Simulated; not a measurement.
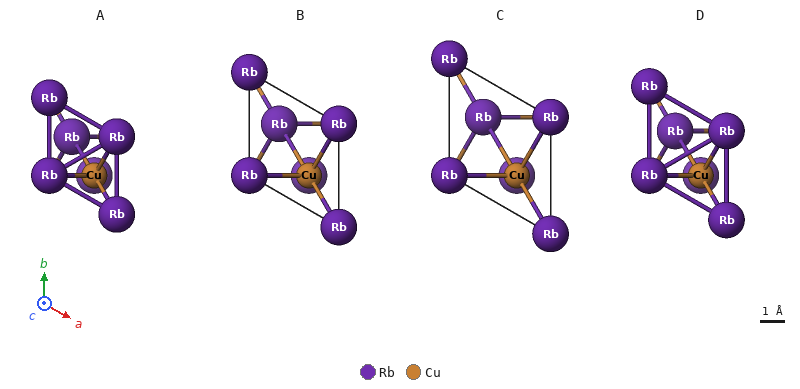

4 geometries from one relaxation of crystalline RbCu (built on the CuPt (L1_1)_166 type), in shuffled order. The picture is a ball-and-stick view of the conventional cell (3 times the calculation's cell), seen along the c axis. Lengths and directions refer to the drawn axes.

Case: CuPt (L1_1) type (R-3m, No. 166).

All numbers below come from DFT PBE, scalar-relativistic, plane waves, PAW. Set-up: plane-wave cutoff 420 eV; k-point mesh 18 × 18 × 18; occupations gaussian; smearing width 0.1 eV; no spin polarisation; cell and atoms relaxed; force threshold 0.01 eV/Å; at most 80 steps.

Q: Order the frames from highest to lowest energy.

A: A, D, B, C. They are steps 0, 3, 10, 22, at +366 meV per atom, +197 meV per atom, +44.9 meV per atom relative to the last. The atoms keep their places relative to the cell (all moves are under 0.005 Å). Cell: a = b 3.358 → 5.044 Å (+50.2 %), c 16.042 → 12.358 Å (−23.0 %). Volume +73.9 %. Near-neighbour distances that change, for instance: Rb–Rb 3.358 → 5.044 Å, Cu–Rb 3.302 → 3.567 Å. Bond angles that change, for instance: Rb–Cu–Rb 118.9° → 90.0°, Rb–Cu–Rb 61.1° → 90.0°, Cu–Rb–Cu 61.1° → 90.0°. The space group (tolerance 0.01 Å) goes from R-3m (No. 166) to Fm-3m (No. 225). After 18 accepted moves (22 points after the start) the energy has fallen by 366 meV per atom. All forces vanish by symmetry, so only the cell relaxes. The pressure goes from 3.69 to 0.00 GPa. At 4 points the geometry stayed and the basis and grid were re-selected for the new cell (energy shift of 37.3 meV per atom at most each time). Cost: 5 min on 1 thread of AMD EPYC 9B45 (Zen 5), with other jobs on the host, peak memory 1.1 GiB.
